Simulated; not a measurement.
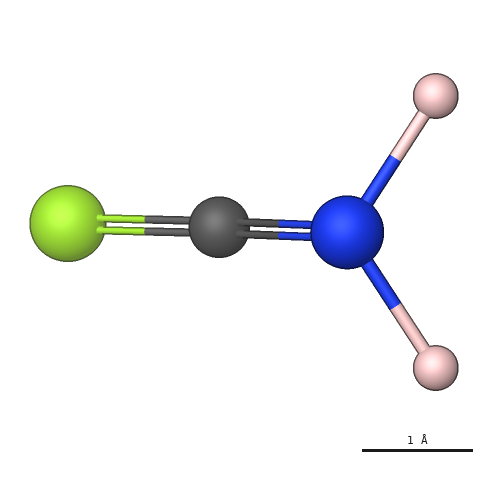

Colours: silicon blue, carbon dark grey, selenium green, hydrogen pink.

Computed geometry: PBE0-D4/def2-TZVP optimisation. No frequency run is at hand to confirm it as a minimum.

> Which formula does it have?

CH2SeSi, 5 atoms: 1 carbon, 2 hydrogen, 1 selenium and 1 silicon.

> What is its SMILES?

[SiH2]=C=[Se]

> Name some functional groups or characteristic bonds that it holds.

Among them: Si–H bond.

The parts below concern this one geometry. Atoms keep their numbers from picture to picture.

**Shape**

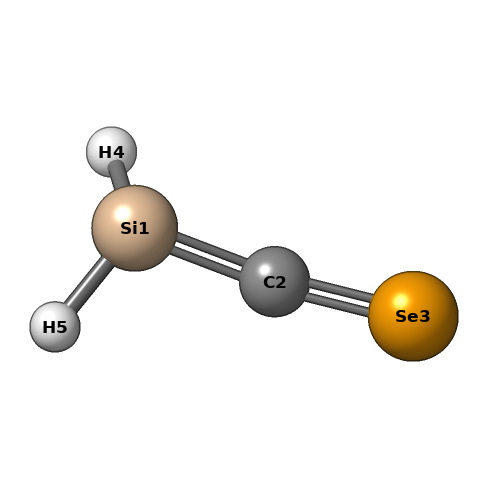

The atoms are numbered. No frequency run is at hand to confirm it as a minimum.

> How are the neighbours of atom 1 arranged?

Si1 has 3 neighbours (C2 at 1.76, H4 at 1.49, H5 at 1.49 Å); the arrangement is trigonal pyramidal.

**Electronic properties**

No frequency run is at hand to confirm it as a minimum. Method: RKS PBE0-D4/def2-TZVPP.

> Estimate the LUMO energy (Kohn–Sham orbital).

−3.15 eV.

> Estimate the HOMO energy (Kohn–Sham orbital).

−5.93 eV.

**Dipole moment**

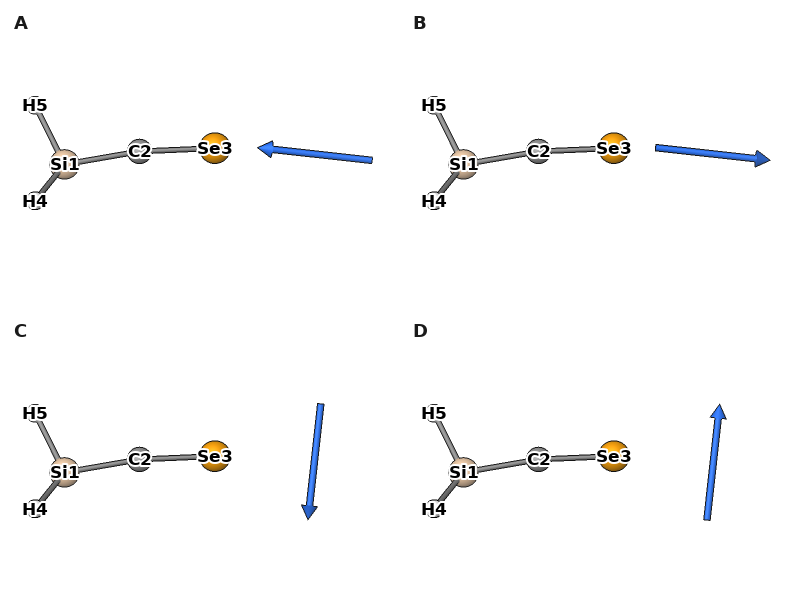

The same molecule four times, each with an arrow. No frequency run is at hand to confirm it as a minimum. Properties computed with RKS PBE0-D4/def2-TZVP.

> Which arrow points along the dipole moment, from the negative to the positive end?

B. The dipole moment is 0.31 D; it points from the side of H4, H5 to the side of Se3 (the outermost atoms at the two ends).

**Charges**

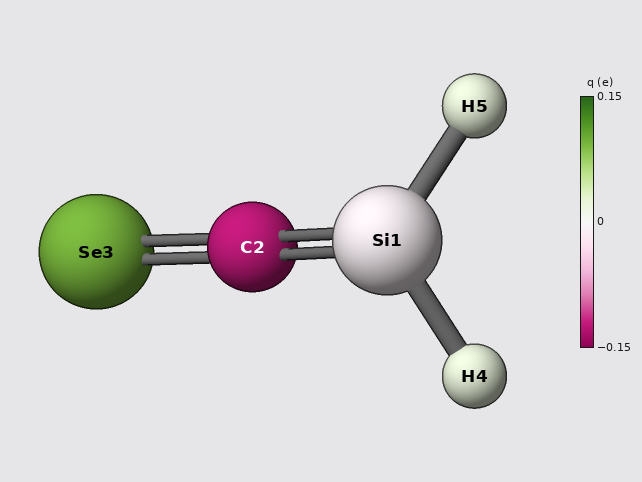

Atoms are coloured by their Mulliken charges. No frequency run is at hand to confirm it as a minimum. Method: RKS PBE0-D4/def2-TZVP.

Give the Mulliken charges atom by atom.

```csv
atom,value (e)
Si1,−0.01
C2,−0.12
Se3,0.09
H4,0.02
H5,0.02
```

Mulliken values depend strongly on the basis set and can even reverse the polarity of a bond.

Wall-clock times with 5 atoms in the input: PBE0-D4/def2-TZVPP, 0.85 s; PBE0-D4/def2-TZVP relaxation, 14 s. They ran on 2 threads of AMD EPYC 9R45. Launch command: `dft run in.yaml --threads 2 --pin off --events-out ev --progress --plain --max-ram 4352MiB`. The times give a sense of scale, and aren't a controlled comparison. The hosts were shared with other jobs. The program was a development build.
